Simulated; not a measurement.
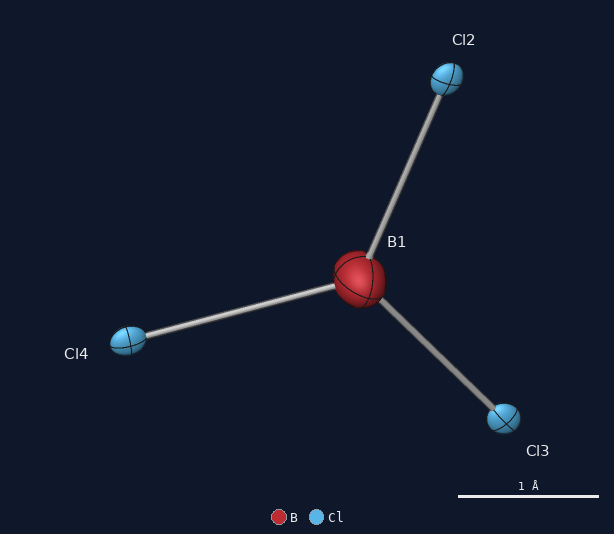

Displacement ellipsoids at the 50 % level, enlarged 3 times, from the internal vibrations of the free molecule (harmonic, no overall translation or rotation; no half-axis is drawn under 0.075 Å). Vibrations computed with RKS PBE0-D4/def2-TZVP. Temperature: 0 K (zero-point motion alone).

Question: Which atom moves most?

Answer: B1, with U_eq = 0.0022 Å².

List U_eq and the three principal root-mean-square amplitudes for each kind of atom.

```
         atom  U_eq (Å²)   rms amplitudes (Å)
           B1     0.0022  0.041, 0.041, 0.056
Cl2, Cl3, Cl4    0.00053  0.006, 0.026, 0.030
```

Time and hardware: the PBE0-D4/def2-TZVP vibrational analysis behind this (4 atoms in its input) took 8.5 s of wall time on 8 threads of Arm Neoverse V1. The host was shared, so the time is rough. The program was a development build.
